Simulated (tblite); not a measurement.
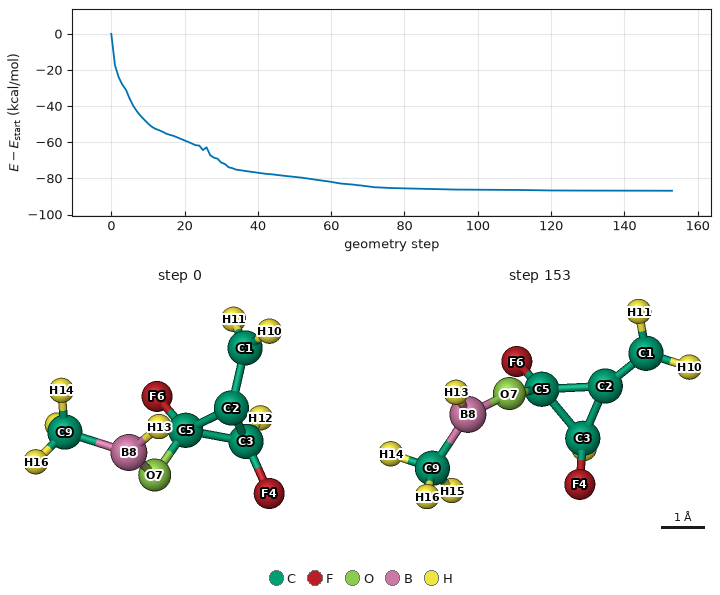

First and last geometry of a relaxation of C5H7BF2O (charge +1, multiplicity 2), with the history of the run. Style: ball-and-stick. Shown at a tilt.

Computed with tblite, GFN2-xTB geometry optimisation, gas phase. 

**What do the curves and the structures tell?**

It converged. Over 153 geometry steps the energy falls by 86.8 kcal/mol. O7 moves most after the best rigid fit: 2.04 Å. Largest moves by element: O 2.04 Å, H 2.01 Å, F 1.37 Å, B 1.04 Å, C 1.01 Å. Some distances before and after: O7–B8 1.464 → 1.299 Å, C1–C2 1.463 → 1.305 Å, C5–O7 1.418 → 1.318 Å, C3–C5 1.501 → 1.574 Å. Bond angles that change, for instance: C5–O7–B8 106.5° → 154.1°, C1–C2–C3 117.5° → 153.4°, C1–C2–C5 120.4° → 142.5°. Among other motions, torsion angles change about C5–O7 by about 165°.

Cost: the GFN2-xTB geometry optimisation behind this (16 atoms in its input) took 1 s of wall time on one thread of Arm Neoverse V1, with a peak memory of 0.17 GiB. The host was shared with other jobs, which can slow a run.
